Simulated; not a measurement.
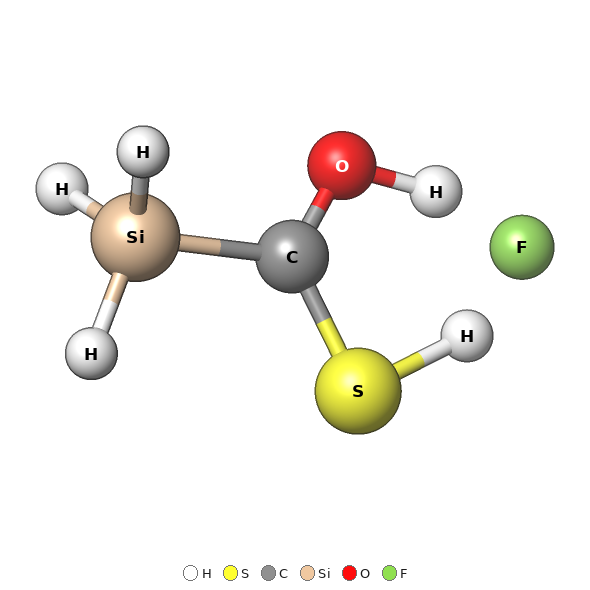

The picture shows the input geometry.

The calculation was set up as follows.

```yaml
crystal:
  periodic: [false, false, false]
  atoms:
    - {symbol: H, position_ang: [1.395163, 1.289781, -1.384673]}
    - {symbol: S, position_ang: [1.675284, 0.012565, -0.597658]}
    - {symbol: C, position_ang: [0.067125, 0.044377, -0.060965]}
    - {symbol: Si, position_ang: [-0.572366, -1.317996, 1.119191]}
    - {symbol: O, position_ang: [-0.756515, 0.942737, -0.399357]}
    - {symbol: H, position_ang: [-0.219156, 1.692942, -1.106368]}
    - {symbol: F, position_ang: [0.612006, 2.226209, -1.763709]}
    - {symbol: H, position_ang: [-0.974011, -0.646646, 2.377934]}
    - {symbol: H, position_ang: [0.515209, -2.294476, 1.349753]}
    - {symbol: H, position_ang: [-1.742838, -1.949594, 0.465954]}
basis:
  gaussian: {orbitals: cc-pVDZ}
hamiltonian: {xc: {name: CAM-B3LYP}, dispersion: d4}
md: {n_steps: 60, timestep: 0.5, temperature: 300, ensemble: nve, seed: 641, initial_velocities: maxwell_boltzmann}
```

It was started with:

```sh
dft run in.yaml --threads 4 --pin off --events-out ev --progress --plain --max-ram 9574MiB
```

Output (its end):

```
mean field -24593.35112806 eV, -903.7889839839 hartree, gradient 7.0e-5 eV, S^2 0.000000; 0 other end points of the search recorded, 0 dependent functions left out
the calculation of the forces begins
reference -24593.35125299 eV, -903.7889885753 hartree; 29, 29 occupied and 74, 74 virtual orbitals, 1123 factors
md step    59: t =    29.50 fs  T =   237.1 K  F+E_penalty+E_count = -24593.54469271 eV  E_kin = 0.245192 eV  conserved = -24593.29950081 eV  (31 SCF iters)
these checks for a lower state are left out or cut short: starts, cluster_reference, orbital_swaps, neighbouring_geometries, increment
1123 factors; integrals over basis functions are off by at most 4.6e-4 eV
352 factors; integrals over basis functions are off by at most 9.2e-7 eV
mean field -24593.40246332 eV, -903.7908705200 hartree, gradient 7.4e-5 eV, S^2 0.000000; 0 other end points of the search recorded, 0 dependent functions left out
the calculation of the forces begins
reference -24593.40258830 eV, -903.7908751130 hartree; 29, 29 occupied and 74, 74 virtual orbitals, 1123 factors
1123 factors; integrals over basis functions are off by at most 4.6e-4 eV
352 factors; integrals over basis functions are off by at most 9.2e-7 eV
mean field -24593.40246332 eV, -903.7908705200 hartree, gradient 7.4e-5 eV, S^2 0.000000; 1 other end points of the search recorded, 0 dependent functions left out
the calculation of the forces begins
reference -24593.40258830 eV, -903.7908751130 hartree; 29, 29 occupied and 74, 74 virtual orbitals, 1123 factors
md step    60: t =    30.00 fs  T =   285.5 K  F+E_penalty+E_count = -24593.59597758 eV  E_kin = 0.295238 eV  conserved = -24593.30074003 eV  (30 SCF iters)
Total energy: -24593.59610256 eV, -903.7979866311 hartree
Atom 0 at     1.313417     1.582700    -1.510979 Å, force     1.353117    -1.269019     0.462960 eV/Å
Atom 1 at     1.628141    -0.048537    -0.527739 Å, force    -0.312329     0.706955    -0.411144 eV/Å
Atom 2 at     0.008101     0.089709    -0.115627 Å, force     0.481874    -1.668006     1.043365 eV/Å
Atom 3 at    -0.476569    -1.297725     1.069353 Å, force    -0.129052    -0.000929     0.587244 eV/Å
Atom 4 at    -0.918502     0.955186    -0.378156 Å, force     1.007373     0.929450    -1.020836 eV/Å
Atom 5 at    -0.456326     1.633601    -0.979379 Å, force    -0.628705     0.056297     0.150249 eV/Å
Atom 6 at     0.712492     2.238702    -1.793178 Å, force    -1.332912     1.780706    -0.808462 eV/Å
Atom 7 at    -0.610491    -0.671038     2.407328 Å, force    -0.252590     0.135838     0.164421 eV/Å
Atom 8 at     0.712402    -2.167033     1.180941 Å, force    -0.193623    -0.431803    -0.176326 eV/Å
Atom 9 at    -1.773874    -1.880855     0.639727 Å, force     0.006849    -0.239488     0.008530 eV/Å
Dipole moment:    -0.175504    -0.159619     0.123763 e Å
```

Self-consistency was reached.

Time and hardware: the run behind this (10 atoms in its input) needed 1.9 min on 4 threads of Arm Neoverse V1. The host was shared with other jobs. The program was a development build.
